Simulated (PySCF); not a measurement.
**Atomic calculation for Re⁻**

- system: Re⁻, configuration 1s2 2s2 2p6 3s2 3p6 3d10 4s2 4p6 4d10 4f14 5s2 5p6 5d6 6s2, multiplicity 5.
- method: unrestricted HF, aug-cc-pV5Z-PP with ECP60, scalar-relativistic core potential (PySCF)

Input file:
```python
from pyscf import gto, scf, dft, mp, cc
import basis_set_exchange as bse
txt = bse.get_basis("aug-cc-pV5Z-PP", elements=["Re"], fmt="nwchem", header=False)
cut = txt.index("\nECP")
mol = gto.M(atom="Re 0 0 0", charge=-1, spin=4, symmetry="D2h",
            basis=gto.basis.parse(txt[:cut]),
            ecp={"Re": gto.basis.parse_ecp(txt[cut:])})
mf = scf.UHF(mol)
mf.irrep_nelec = {'Ag': (4, 2), 'B1g': (1, 1), 'B2g': (1, 0), 'B3g': (1, 0), 'B1u': (1, 1), 'B2u': (1, 1), 'B3u': (1, 1)}
mf.kernel()
```

The script is an equivalent of what the driver set up; the driver started from orbitals of its own, so the log can be shorter than this script's would be, and it computed the properties (radii, ⟨L²⟩, response) afterwards. It held the occupations shell by shell, which the script's counts by irreducible representation don't always enforce.

Hardware: 1 CPU thread, shared host.

Launched within a batch (the task file carries these settings):
```bash
OMP_NUM_THREADS=1 python <driver script> TASK.json OUT
```

Output (extracts):
```
damping factor = 0
level_shift factor = 0
DIIS = <class 'pyscf.scf.diis.CDIIS'>
diis_start_cycle = 1
diis_space = 10
diis_damp = 0
SCF conv_tol = 1e-09
SCF conv_tol_grad = None
number electrons alpha = 10  beta = 6
cycle= 1 E= -77.7684713591982  delta_E= -0.00344  |g|= 0.0201  |ddm|= 0.0387
cycle= 2 E= -77.7686704444561  delta_E= -0.000199  |g|= 0.00648  |ddm|= 0.0162
cycle= 3 E= -77.7687321397824  delta_E= -6.17e-05  |g|= 0.00249  |ddm|= 0.0175
cycle= 4 E= -77.7687534614992  delta_E= -2.13e-05  |g|= 0.0019  |ddm|= 0.012
cycle= 5 E= -77.7687780789781  delta_E= -2.46e-05  |g|= 0.000859  |ddm|= 0.0278
cycle= 6 E= -77.7687867448834  delta_E= -8.67e-06  |g|= 0.000426  |ddm|= 0.0275
cycle= 7 E= -77.768789182621  delta_E= -2.44e-06  |g|= 0.000163  |ddm|= 0.0231
cycle= 8 E= -77.7687896101529  delta_E= -4.28e-07  |g|= 7.48e-05  |ddm|= 0.0116
cycle= 9 E= -77.7687896930481  delta_E= -8.29e-08  |g|= 2.38e-05  |ddm|= 0.00591
cycle= 10 E= -77.7687896978466  delta_E= -4.8e-09  |g|= 5.56e-06  |ddm|= 0.00148
cycle= 11 E= -77.7687896981435  delta_E= -2.97e-10  |g|= 1.65e-06  |ddm|= 0.000374
converged SCF energy = -77.7687896981435  <S^2> = 6.3779824  2S+1 = 5.1489736
```

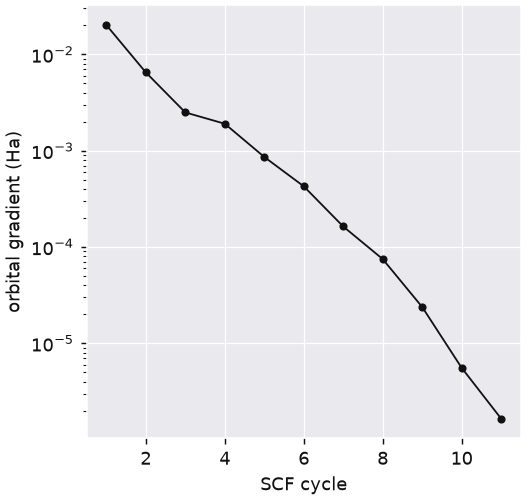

Convergence: orbital gradient against the SCF cycle. The residual falls at every step. It goes from 0.020 to 1.7×10⁻⁶ in 11 steps.

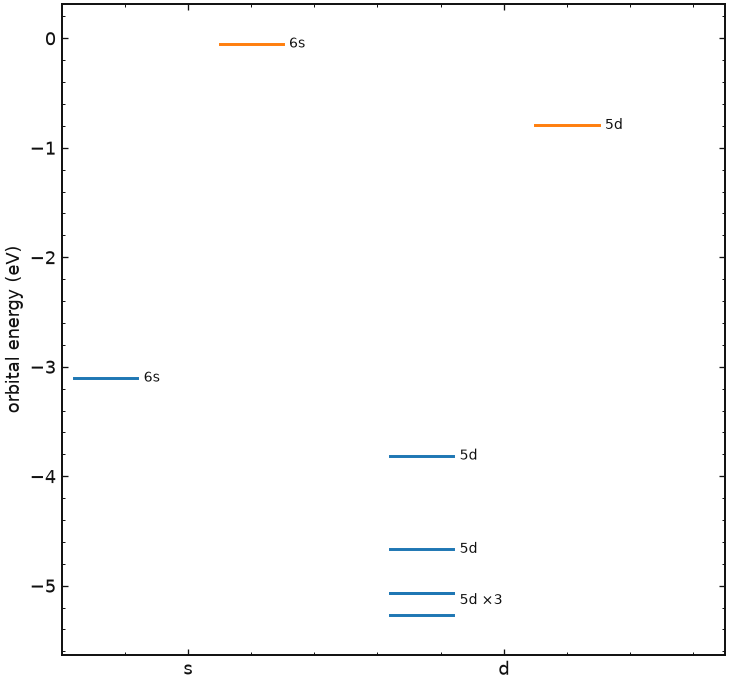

Orbital energies of the mean field, from the top down to −5.27 eV, by angular momentum, α spin at the left of each column and β at the right; ×n counts the orbitals under one label. The highest filled orbital is 6s β at −0.0509 eV, the lowest empty one p β at 2.59 eV.

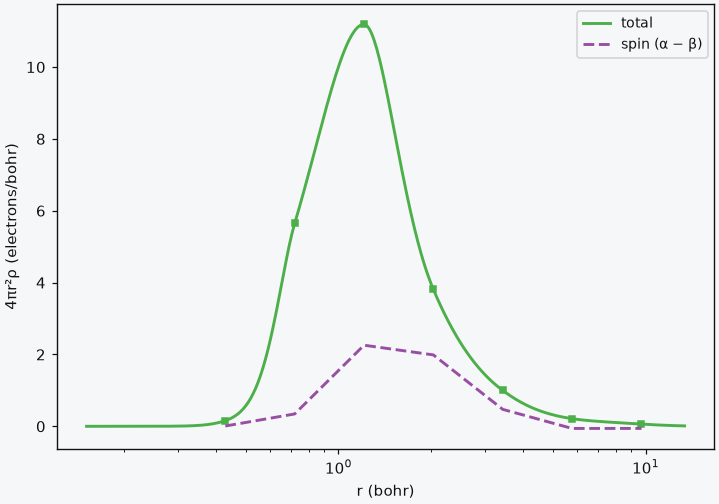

Spherically averaged radial density 4πr²ρ of the mean field (valence electrons alone, under a core potential) and its spin part; markers are the stored points, which are sparse, and the line is a monotone interpolation between them. The largest stored value is 11.2 electrons/bohr at r = 1.2 bohr. Root-mean-square radii of the shells: 5s 1.13, 5p 1.32, 5d 2.27, 6s 5.61 bohr.

Summary:

- outcome: converged
- total energy (valence electrons, under a core potential): −77.768790 hartree
- ⟨S²⟩: 6.378
- ⟨L²⟩: 6.03
- SCF iterations: 11
- CPU time: 5.5 min (integrals apart)

Remarks:

Limits: unstable response matrix: no polarizability.
